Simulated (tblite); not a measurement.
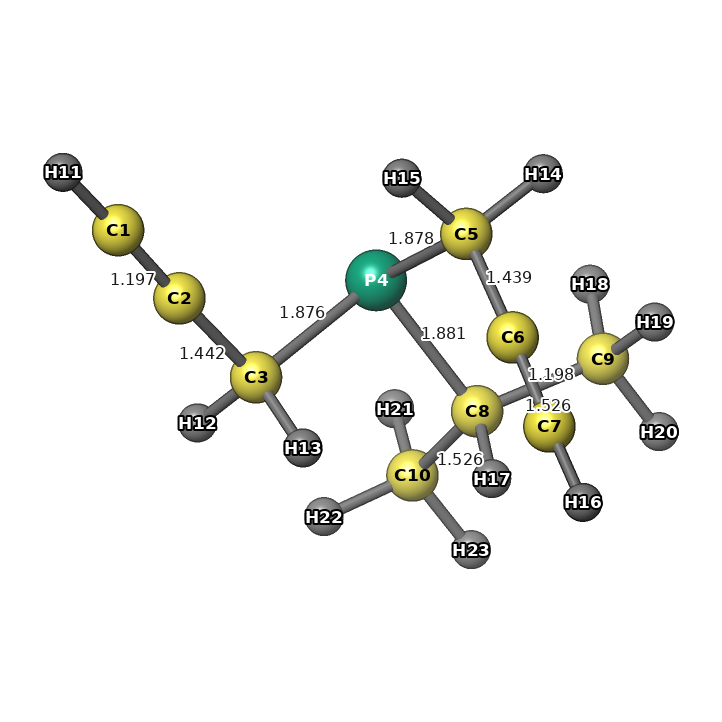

Bond lengths are marked in Å; every bond is drawn as one stick. The computed structure is the end point of a GFN2-xTB optimisation. A GFN2-xTB frequency run at this geometry shows a minimum.

Q: Assign a bond order to each marked bond.

A: C1–C2 triple; C2–C3 single; C3–P4 single; P4–C5 single; P4–C8 single; C5–C6 single; C6–C7 triple; C8–C9 single; C8–C10 single.

Q: Write the SMILES.

A: C#CCP(CC#C)C(C)C
